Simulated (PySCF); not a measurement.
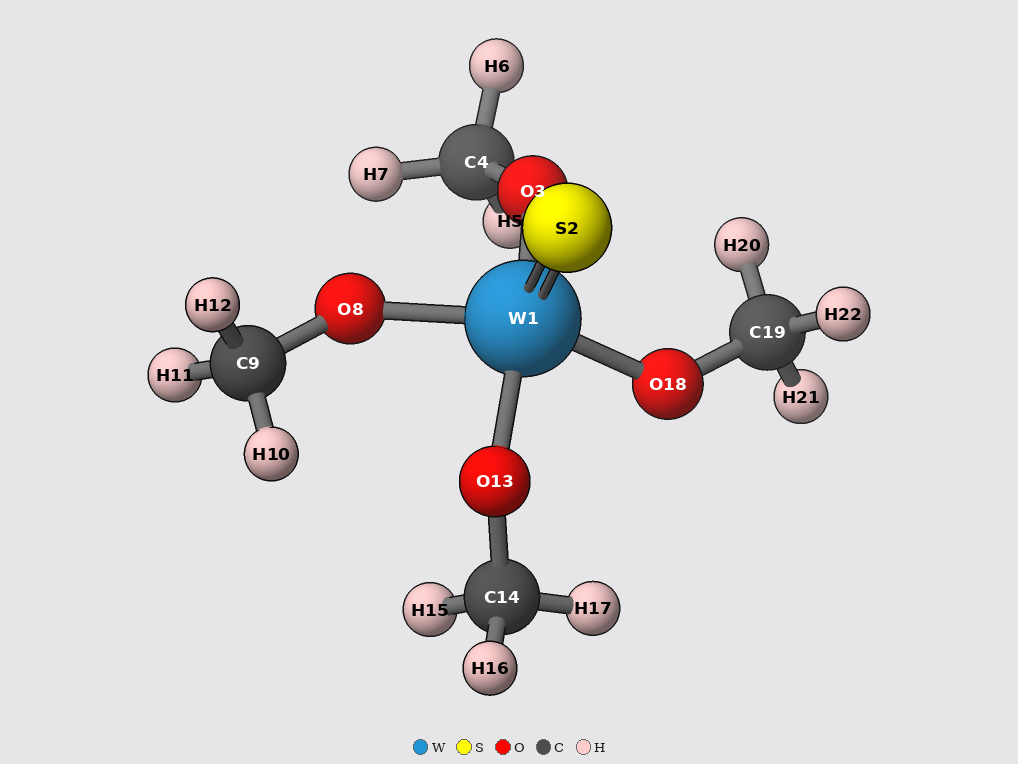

The atoms are numbered. Charge 0, singlet. The geometry was computed by an optimisation with PBE0-D3(BJ)/def2-SVP. No frequency run is at hand to confirm it as a minimum.

Give the bond lengths. Leave out bonds to hydrogen.

| bond | length (Å) |
| --- | --- |
| W1–S2 | 2.137 |
| W1–O3 | 1.882 |
| W1–O8 | 1.908 |
| W1–O13 | 1.882 |
| W1–O18 | 1.906 |
| O3–C4 | 1.389 |
| O8–C9 | 1.394 |
| O13–C14 | 1.389 |
| O18–C19 | 1.393 |

The PBE0-D3(BJ)/def2-SVP geometry optimisation behind this (22 atoms in its input) took 24 min of wall time on one thread of Arm Neoverse V1, with a peak memory of 1.2 GiB. The host was shared with other jobs, which can slow a run.
